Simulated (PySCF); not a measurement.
C$_{3}$H$_{5}$FOS

Input

```
{"job": {"kind": "uv", "xc": "CAM-B3LYP", "basis": "def2-SVPD", "nstates": 5, "ntriplets": 2}, "charge": 0, "multiplicity": 1}
C     -1.806078     0.015825    -0.194947
C     -0.326476    -0.290145    -0.433327
S      0.267189    -0.667099    -1.868485
O      0.352372     0.192291     0.642768
C      1.751991     0.046265     0.546250
F      2.210272     0.539631     1.764890
H     -1.866310     1.080388    -0.244036
H     -2.477706    -0.302065    -1.004344
H     -2.234764    -0.228788     0.802866
H      2.066398    -1.043979     0.414229
H      2.333798     0.548275    -0.289369
```

Run with:

```sh
OMP_NUM_THREADS=1 python probes_run.py task.json out
```

Geometry: GFN2-xTB, normal-mode sample at 600 K.

All numbers below come from CAM-B3LYP/def2-SVPD, SCF density, gas phase (PySCF 2.14.0).

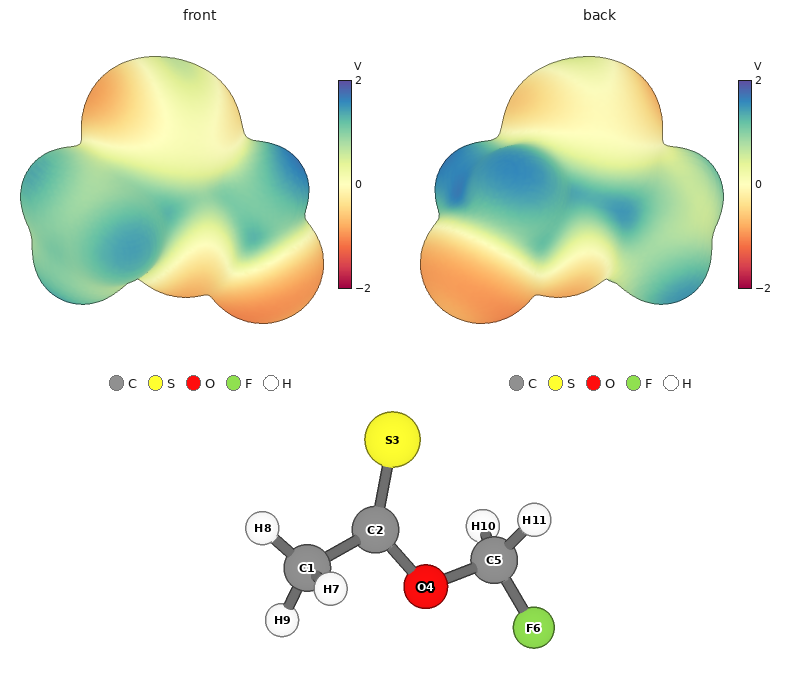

Figure 1. The molecular electrostatic potential painted on the density surface at 0.004 e/bohr³, seen from the front and from behind; the colour scale runs from red (negative) to blue (positive). The bare structure is drawn below in the same view.

**Describe the electrostatic potential map.**

The most negative region (about −1.0 V) lies over F6, the most positive (about +1.7 V) over C5 and H11.

**How polar is the molecule by this calculation?**

Its dipole moment is 1.04 D.

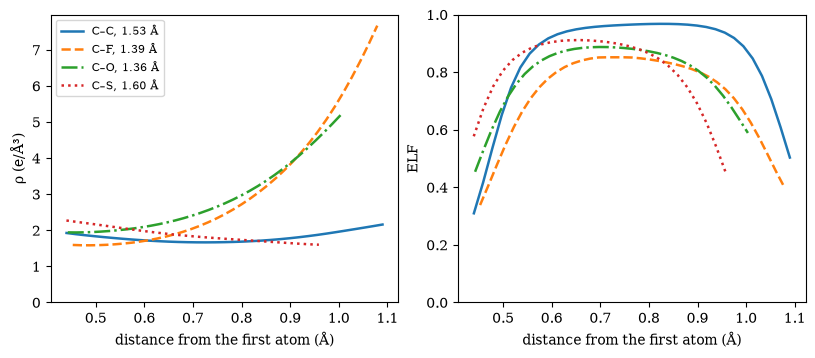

Figure 2. Total electron density and electron localisation function along straight lines between neighbouring atoms. The curves leave out the atomic cores.

**What kind of bonding do the profiles show?**

C–C (1.53 Å): the density is about 1.7 e/Å³ at the midpoint; the ELF peaks at about 0.95 between the atoms; localised, covalent bonding.
C–F (1.39 Å): ρ is about 2 e/Å³ halfway, with its minimum of 1.6 e/Å³ about 0.5 Å from C; the ELF peaks at about 0.85 between the atoms, as expected for a polar covalent bond.
C–O (1.36 Å): ρ at the midpoint is about 2.3 e/Å³, with its minimum of 1.9 e/Å³ about 0.5 Å from C; the ELF peaks at about 0.90 between the atoms: a shared but strongly polarised pair.
C–S (1.60 Å): ρ is about 1.7 e/Å³ halfway; the ELF peaks at about 0.90 between the atoms (localised, covalent bonding).

Timing: the TDDFT CAM-B3LYP/def2-SVPD run behind this (11 atoms in its input) needed 45 s on one thread of Intel Xeon at 2.7 GHz, with a peak memory of 0.76 GiB. The host was shared with other jobs, which can slow a run.
